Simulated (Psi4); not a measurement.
**CH4Mg (SMILES [H][Mg][CH3]): a first try and a second**

Aim: a single-point energy of CH4Mg at CC2/jun-cc-pV(D+d)Z.

Program for the calculation: Psi4 1.11.

## (1) Starting point

The species is CH4Mg (6 atoms), meant as a singlet with charge 0. SMILES: `[H][Mg][CH3]`. The shape comes from GFN2-xTB, which is rough for such elements, and wasn't checked as a minimum.

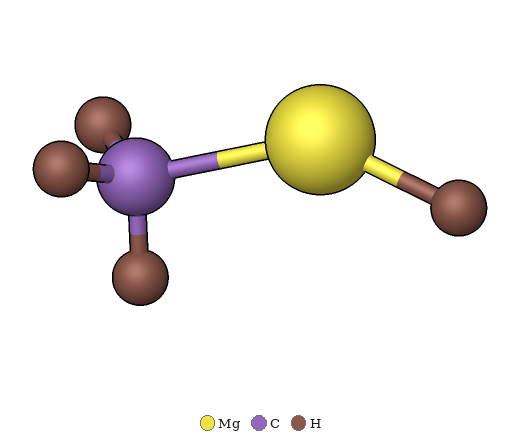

Viewed from a chosen angle; magnesium yellow, carbon purple, hydrogen brown.

## (2) First attempt

job.py reads:

```python
import psi4

psi4.set_memory(1600000000)
psi4.set_num_threads(1)
psi4.set_output_file('run.log', False)

molecule = psi4.geometry("""
0 1
Mg     0.207940     0.337650    -1.335350
C      0.048610     0.079020     0.746760
H     -0.325250     0.913980     1.338460
H      0.961290    -0.269150     1.233350
H     -0.686000    -0.730640     0.841310
H     -0.206590    -0.330850    -2.824540
units angstrom
no_reorient
no_com
""")

psi4.set_options(dict(basis='jun-cc-pV(D+d)Z', reference='rhf', freeze_core=True, scf_type='pk'))

e = psi4.energy("pbe1pbe", molecule=molecule)
print(f'total energy {e:.8f} hartree = {e * 27.211386:.5f} eV')
```

On the command line:

```bash
$ python job.py
```

run.log:

```text
Psi4 1.11 release
```

Standard output:

```text
Traceback (most recent call last):
  File "job.py", line 22, in <module>
    e = psi4.energy("pbe1pbe", molecule=molecule)
psi4.driver.p4util.exceptions.MissingMethodError: Method=pbe1pbe is not available for any derivative level.
```

It took 0.93 s on 1 thread of AMD EPYC 9R45 (Zen 5), shared host; peak memory 0.13 GiB.

## (3) Reading the log

The input was rejected.

The log says `psi4.driver.p4util.exceptions.MissingMethodError: Method=pbe1pbe is not available for any derivative level.`. The fault: the keyword for the method is given a word that it doesn't take. To mend it: method CC2 in place of PBE1PBE.

## (4) Second attempt

ch4mg.py reads:

```python
import psi4

psi4.set_memory('1600 MB')
psi4.set_num_threads(1)
psi4.core.set_output_file('psi4.out', False)

m = psi4.geometry("""
Mg     0.207940     0.337650    -1.335350
C      0.048610     0.079020     0.746760
H     -0.325250     0.913980     1.338460
H      0.961290    -0.269150     1.233350
H     -0.686000    -0.730640     0.841310
H     -0.206590    -0.330850    -2.824540
no_reorient
no_com
""")

psi4.set_options({
    'basis': 'jun-cc-pV(D+d)Z',
    'reference': 'rhf',
    'freeze_core': True,
    'scf_type': 'pk',
})

energy_value, wavefunction = psi4.energy('cc2', return_wfn=True)
print(f'total energy {energy_value:.8f} hartree = {energy_value * 27.211386:.5f} eV')
for k, v in sorted(psi4.core.scalar_variables().items()):
    print(f'{k:45s} {v:18.10f}')
```

On the command line:

```bash
$ python ch4mg.py
```

psi4.out:

```text
[...]
  Running in c1 symmetry.
[...]
  Nuclear repulsion =   39.819958608889195
[...]
  Multiplicity = 1
[...]
  Nalpha       = 11
  Nbeta        = 11
[...]
    Number of basis functions: 65
[...]
   @RHF iter   1:  -239.64120778201297   -7.23783e-01   7.07703e-03 ADIIS/DIIS
[...]
   @RHF iter  10:  -239.76629734695393   -1.29035e-11   6.51773e-09 DIIS
[...]
    Orbital Energies [Eh]
    ---------------------
    Doubly Occupied:
       1A    -49.015465     2A    -11.175836     3A     -3.759382
       4A     -2.279172     5A     -2.278853     6A     -2.275079
       7A     -0.882697     8A     -0.509490     9A     -0.508530
      10A     -0.406856    11A     -0.345695
[...]
  @RHF Final Energy:  -239.76629734695393
   => Energetics <=
    Nuclear Repulsion Energy =             39.8199586088891948
    One-Electron Energy =                -412.2984033526027474
    Two-Electron Energy =                 132.7121473967596330
    Total Energy =                       -239.7662973469539338
[...]
 Multipole Moments:
 ------------------------------------------------------------------------------------
     Multipole            Electronic (a.u.)      Nuclear  (a.u.)        Total (a.u.)
 ------------------------------------------------------------------------------------
 L = 1.  Multiply by 2.5417464519 to convert [e a0] to [Debye]
 Dipole X            :         -4.2814827            4.7817441            0.5002614
 Dipole Y            :         -6.9580869            7.7653760            0.8072891
 Dipole Z            :         20.6055321          -20.7020631           -0.0965310
 Magnitude           :                                                    0.9546179
[...]
      * MP2 total energy                      = -239.960266821628721
[...]
```

Standard output:

```text
total energy -239.96153694 hartree = -6529.68601 eV
CC D1 DIAGNOSTIC                                    0.0244022365
CC D2 DIAGNOSTIC                                    0.1321015744
CC NEW D1 DIAGNOSTIC                                0.0244022365
CC T1 DIAGNOSTIC                                    0.0101320759
CC2 CORRELATION ENERGY                             -0.1952395959
CC2 TOTAL ENERGY                                 -239.9615369429
CURRENT CORRELATION ENERGY                         -0.1952395959
CURRENT ENERGY                                   -239.9615369429
CURRENT REFERENCE ENERGY                         -239.7662973470
DD SOLVATION ENERGY                                 0.0000000000
HF KINETIC ENERGY                                 239.7627947647
HF POTENTIAL ENERGY                              -479.5290921117
HF TOTAL ENERGY                                  -239.7662973470
HF VIRIAL RATIO                                     2.0000146085
MP2 CORRELATION ENERGY                             -0.1939694747
MP2 DOUBLES ENERGY                                 -0.1939694747
MP2 OPPOSITE-SPIN CORRELATION ENERGY               -0.1575776988
MP2 SAME-SPIN CORRELATION ENERGY                   -0.0363917759
MP2 SINGLES ENERGY                                 -0.0000000000
MP2 TOTAL ENERGY                                 -239.9602668216
NUCLEAR REPULSION ENERGY                           39.8199586089
ONE-ELECTRON ENERGY                              -412.2984033526
PCM POLARIZATION ENERGY                             0.0000000000
PE ENERGY                                           0.0000000000
SCF ITERATION ENERGY                             -239.7662973470
SCF ITERATIONS                                     10.0000000000
SCF TOTAL ENERGY                                 -239.7662973470
TWO-ELECTRON ENERGY                               132.7121473968
```

It took 6.9 s on 1 thread of AMD EPYC 9R45 (Zen 5), shared host; peak memory 0.34 GiB.

## (5) Outcome

Level: CC2/jun-cc-pV(D+d)Z.

| quantity | value |
| --- | --- |
| ground-state or mean-field energy | -239.96154 Eh |
| HOMO energy (Hartree–Fock orbitals) | -9.41 eV |
| LUMO energy (Hartree–Fock orbitals) | 0.23 eV |
| HOMO–LUMO gap (Hartree–Fock orbitals) | 9.63 eV |
| correlation energy (6 core orbitals frozen) | -195.2 mEh |
| T1 diagnostic | 0.010 |
